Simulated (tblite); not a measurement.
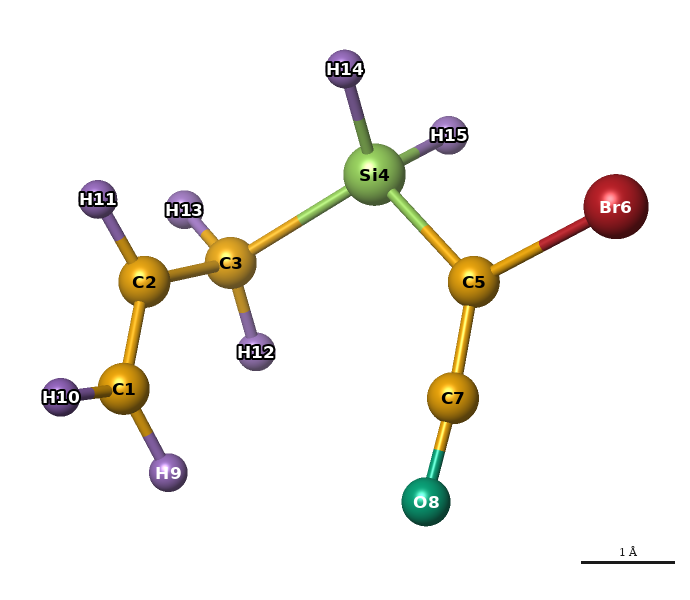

The view is orthographic, and the bar gives the scale. The computed structure is the end point of a GFN2-xTB optimisation. A GFN2-xTB frequency run at this geometry shows a minimum.

Give an XYZ file in the frame of the picture: x to the right, y up, z towards the viewer, origin at the mean of the atomic positions.

```xyz
15
C5H7BrOSi
C   -1.84  -1.08   0.67
C   -1.62   0.08   0.08
C   -0.68   0.28  -1.07
Si   0.88   1.24  -0.53
C    1.95   0.07   0.51
Br   3.49   0.89   1.30
C    1.73  -1.18   0.68
O    1.43  -2.31   0.77
H   -1.36  -1.99   0.35
H   -2.52  -1.17   1.50
H   -2.12   0.97   0.43
H   -0.40  -0.68  -1.50
H   -1.18   0.86  -1.84
H    0.56   2.38   0.33
H    1.68   1.66  -1.68
```

Timing: the GFN2-xTB harmonic vibrations run behind this (15 atoms in its input) took 0.66 s (wall time) on one thread of Arm Neoverse V1, with a peak memory of 0.18 GiB. The host was shared with other jobs.
